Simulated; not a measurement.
# AsP (honeycomb bilayer): the gap up the ladder of methods, part 2 of 2

Aim: the gap of AsP (honeycomb bilayer) at several levels of theory on one structure, with the time that each takes.

Density functionals, hybrids and G0W0, plane waves, PAW. Known limits of the many-body steps: finite bands, screening cutoff and k mesh; no spin-orbit coupling in G0W0.

So far. Step 4 (HSE06 on the 6×6×1 mesh): Over mesh and listed points the gap is 1.114 eV, from k = (0.067, 0.067, 0.000) to k = (0.350, 0.000, 0.000). The least direct gap found is 2.102 eV, at k = (0.250, 0.000, 0.000). On the 6×6×1 mesh alone the same run gives 1.223 eV, so that mesh misses an edge of HSE06: 1.223 − 1.114 = +0.109 eV. HSE06 against PBE: 1.114 − 0.547 = +0.567 eV, with the same mesh, files and cutoff, and both edges at the same k points. The program's warnings for this run: metallic iterate.

In doubt: masses and optical values from hybrid runs of this build are listed as unsure (step 6), which bears on the screening that GW takes from such a start.

## 6. G0W0@HSE06, 6×6×1 mesh, 240 empty bands, screening to 45 eV

This step: G0W0 on HSE06, plane waves, PAW.

File input.yaml:

```yaml
crystal:
  lattice:
    - [3.4392873884, 0.0, 0.0]
    - [-1.7196436942, 2.9785102493, 0.0]
    - [0.0, 0.0, 34.2]
  atoms:
    - { symbol: P, position: [0.3333333333, 0.6666666667, 0.4578310758] }
    - { symbol: As, position: [0.6666666667, 0.3333333333, 0.4192374731] }
    - { symbol: P, position: [0.0, 0.0, 0.5807625269] }
    - { symbol: As, position: [0.6666666667, 0.3333333333, 0.5422908274] }
  periodic: [true, true, false]
kpoints:
  mp_grid: { grid: [6, 6, 1] }
hamiltonian:
  xc: hse06
scf:
  occupations: { method: fixed }
gw:
  n_empty_bands: 240
  ecut_chi: 45
  qp_bands: [v2, c2]
  qp_kpoints: band_edges
  screening: { model: contour_deformation }
```

Launch:

```bash
> dft run input.yaml --threads 4 --pin off --max-ram 17510MiB --backend cpu --events-out ev --progress --plain --runs-dir out
```

Numbers of over 12 decimals in the logs are rounded to 6 here.

The program printed:

```text
[...]
Crystal: 4 atoms, lattice volume = 350.343 Å³
Basis set: ecut = 420 eV, 6823 PW (Γ)
Bands: 24, of which v1, the nominal top of the filled ones, is band 20 counted from 1 (19 counted from 0)
Symmetry: 6 space group operations
[...]
k-points: 7 of 36 (time reversal used)
[...]
SCF iter   1: F=—  HF=-11223.320010 eV  |F-HF|=—  |Δ(HF+E_count)|=         —  Δρ=1.38e-3  dr2=1.67e-1  ethr=1.77e-3  ⟨swp⟩=7.9  Hψ=790  notcnv=0
[...]
1    21     -3.0916    -8.7528    -3.3576   -12.6439  0.7739    -2.5551    -2.5582  root
     1    22     -2.5202    -8.6892    -3.3810   -12.6000  0.7760    -1.9850    -1.9904  root
[...]
6    19     -8.1193   -15.8799     2.2214   -13.7539  0.7251    -8.0246    -8.0240  root
     6    20     -7.8331   -16.1474     1.9268   -14.3330  0.7511    -7.7210    -7.7207  root
     6    21     -3.8847    -7.2544    -3.1154   -10.7435  0.7807    -3.5090    -3.5111  root
     6    22     -3.1988    -7.4623    -3.1948   -11.0586  0.7792    -2.7950    -2.7973  root
[key lines of the parts left out:]
Free energy (F): -11226.406736 eV
Fermi energy:    -5.372762 eV
```

The job ended after 4.1 min (4 threads of Arm Neoverse V2, shared host; peak memory 4.6 GiB).

Numbers from this step:

- bands summed: 260
- plane waves in the screening matrix: 211
- G0W0 gap over the corrected points: 1.654 eV
- k of the valence top: 0, 0.1667, 0
- k of the conduction bottom: 0, 0.3333, 0
- starting gap on the mesh: 1.223 eV
- Z at the valence top: 0.7723
- Z at the conduction bottom: 0.7857
- least direct G0W0 gap over the corrected points: 2.776 eV

Over 5 of 7 irreducible mesh points the G0W0 gap is 1.654 eV, from k = (0.000, 0.167, 0.000) to k = (0.000, 0.333, 0.000). The HSE06 gap of this run on the mesh is 1.223 eV. Other states bound it: the two that bound the G0W0 gap lie 1.238 eV apart in HSE06, so state for state the correction is 1.654 − 1.238 = +0.416 eV, while gap against gap it is 1.654 − 1.223 = +0.431 eV. G0W0@HSE06 against G0W0@PBE with 536 bands: 1.654 − 1.420 = +0.234 eV. The runs also differ in empty bands (516 and 240) and screening cutoff (eV) (75.0 and 45), so how much of this comes from the start alone is not known. The program's warnings for this run: metallic iterate.

## 7. The ladder

Each gap is the least one over the points named; times are wall times on shared hosts, not benchmarks. A G0W0 time includes the run's own self-consistent start. Runs with listed points see these and the mesh alone, so an edge that moves elsewhere is missed. Rows marked * are further runs, not shown as steps, whose inputs differ from the G0W0 step on the same start in the columns given; solver thresholds can differ too.

| level | mesh | files, cutoff | bands summed, screening | points | gap (eV) | valence top | conduction bottom | least direct gap (eV) | time |
| --- | --- | --- | --- | --- | --- | --- | --- | --- | --- |
| PBE | 6×6×1 | soft_2 PAW, 420 eV | - | mesh and path | 0.547 | (0.067, 0.067, 0.000) | (0.350, 0.000, 0.000) | 1.459 | 3.6 s |
| PBE+SOC | 6×6×1 | soft_2 PAW, 420 eV | - | mesh and listed points | 0.518 | (0.067, 0.067, 0.000) | (0.350, 0.000, 0.000) | 1.420 | 16 s |
| HSE06 | 6×6×1 | soft_2 PAW, 420 eV | - | mesh and listed points | 1.114 | (0.067, 0.067, 0.000) | (0.350, 0.000, 0.000) | 2.102 | 95 s |
| G0W0@PBE* | 6×6×1 | soft_2 PAW, 420 eV | 228, 41 eV | 6 of 7 irreducible mesh points | 1.309 | (0.000, 0.167, 0.000) | (0.000, 0.333, 0.000) | 2.397 | 56 s |
| G0W0@PBE | 6×6×1 | soft_2 PAW, 420 eV | 536, 75 eV | 6 of 7 irreducible mesh points | 1.420 | (0.000, 0.167, 0.000) | (0.000, 0.333, 0.000) | 2.485 | 5.3 min |
| G0W0@HSE06 | 6×6×1 | soft_2 PAW, 420 eV | 260, 45 eV | 5 of 7 irreducible mesh points | 1.654 | (0.000, 0.167, 0.000) | (0.000, 0.333, 0.000) | 2.776 | 4.1 min |

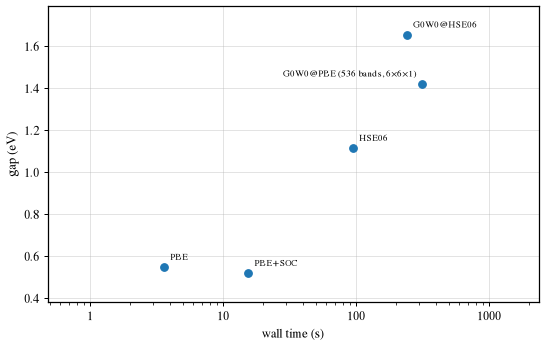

Gap against wall time for the runs shown as steps.

## 8. Results

```
PBE, over mesh and path                                          : 0.547 eV
PBE+SOC, over mesh and listed points                             : 0.518 eV
HSE06, over mesh and listed points                               : 1.114 eV
G0W0@PBE (536 bands, 6×6×1), over 6 of 7 irreducible mesh points : 1.420 eV
G0W0@HSE06, over 5 of 7 irreducible mesh points                  : 1.654 eV
known limits                                                     : finite bands, screening cutoff and k mesh; no spin-orbit coupling in G0W0
```

**Reading.** The rows run from 0.518 eV (PBE+SOC) to 1.654 eV (G0W0@HSE06). They differ in bands and screening cutoff of G0W0 and the points over which the gap was sought as well as in level, so only pairs that share these are like for like. PBE+SOC against PBE: 0.518 − 0.547 = −0.029 eV, with the same mesh, set of files (read in its fully relativistic form for the spin-orbit run) and cutoff, and both edges at the same k points. The spin-orbit run sees mesh and listed points alone, so its gap is an upper bound: the coupling can move an edge off these points, the more so as this crystal has no centre of inversion, and the change over the zone, its sign included where it is small, is not known. HSE06 against PBE: 1.114 − 0.547 = +0.567 eV, with the same mesh, files and cutoff, and both edges at the same k points. G0W0@PBE (536 bands, 6×6×1) moves the gap of its own start on the mesh by 1.420 − 0.655 = +0.765 eV, between the same two levels. Over mesh and path, PBE puts the valence top at k = (0.067, 0.067, 0.000) and conduction bottom at k = (0.350, 0.000, 0.000), where no G0W0 correction was computed. The G0W0 gap over the whole zone is therefore not known from this run; at its settings it can only be equal to or under the 1.420 eV found, and no correction is carried over from another point. For the start itself the gap is 0.547 eV over mesh and path and 0.655 eV on the mesh of the G0W0 run. G0W0@HSE06 moves the gap of its own start on the mesh by 1.654 − 1.223 = +0.431 eV, with other states at the edges (they lie 1.238 eV apart at the start). Over mesh and listed points, HSE06 puts the valence top at k = (0.067, 0.067, 0.000) and conduction bottom at k = (0.350, 0.000, 0.000), where no G0W0 correction was computed. The G0W0 gap over the whole zone is therefore not known from this run; at its settings it can only be equal to or under the 1.654 eV found, and no correction is carried over from another point. For the start itself the gap is 1.114 eV over mesh and listed points and 1.223 eV on the mesh of the G0W0 run. What spin-orbit coupling does to the G0W0 levels was not computed, so no sum with the G0W0 gap is formed. For G0W0@PBE: from 228 bands and 41 eV to 536 bands and 75 eV the gap moves by 1.420 − 1.309 = +0.111 eV; bands and screening cutoff rise together, so their parts are not told apart. Two runs can't test a law of convergence, so the limit is not known. The other G0W0 rows are shown at one basis each (260 bands), so their distance from the limit is not known here. For G0W0@HSE06: the program's warnings for this run: metallic iterate. The G0W0 runs are scalar-relativistic. No pair of G0W0 runs that differ in the mesh alone is shown (6×6×1 is a supercell whose nearest images lie 21 Å apart), so the error from the mesh is not known here. G0W0 is shown with one set of atomic data (soft_2 PAW), so the error from the files is not known here.

[Paths, hosts, dates, memory and timing lines, banners, echoed tables and standing remarks are left out of the program output.]

[Logs are printed without paths, hosts, clocks, repeated set-up lines and the standing remarks that a program may print on its own settings, such as how far it seeks lower states.]

[Runs of the session that timed out or met a known fault of the program may be left out.]

[Cells called generated may have been cut or substituted from an entry of the Crystallography Open Database or the Materials Project.]

[Hosts, paths, dates, database ids (printed as entryN), source tags and the programs' standing remarks are cut or masked in the printed files.]
